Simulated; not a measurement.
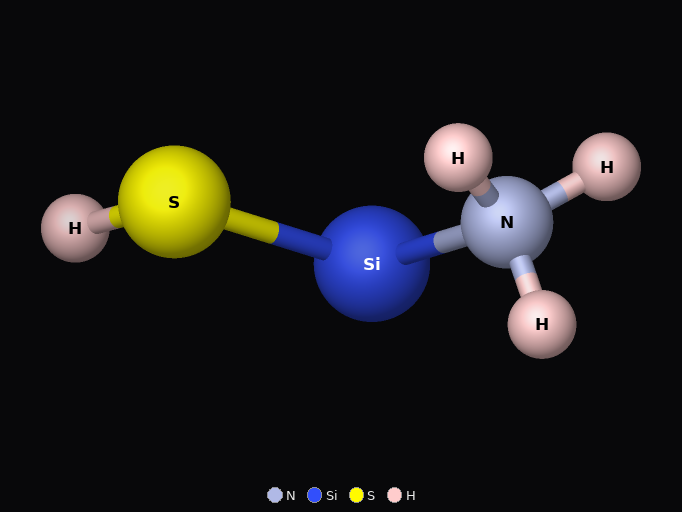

The species has charge +1 and is a spin singlet. The computed structure is the end point of a PBE-D4/def2-SVP optimisation. No frequency run is at hand to confirm it as a minimum. Level of theory: RKS PBE-D4/def2-SVP.

### Estimate the dispersion correction.

−12.4 kJ/mol.

Run time: the run behind this (7 atoms in its input) took 12 s on 2 threads of Arm Neoverse V2. The host was shared, and the program was a development build.
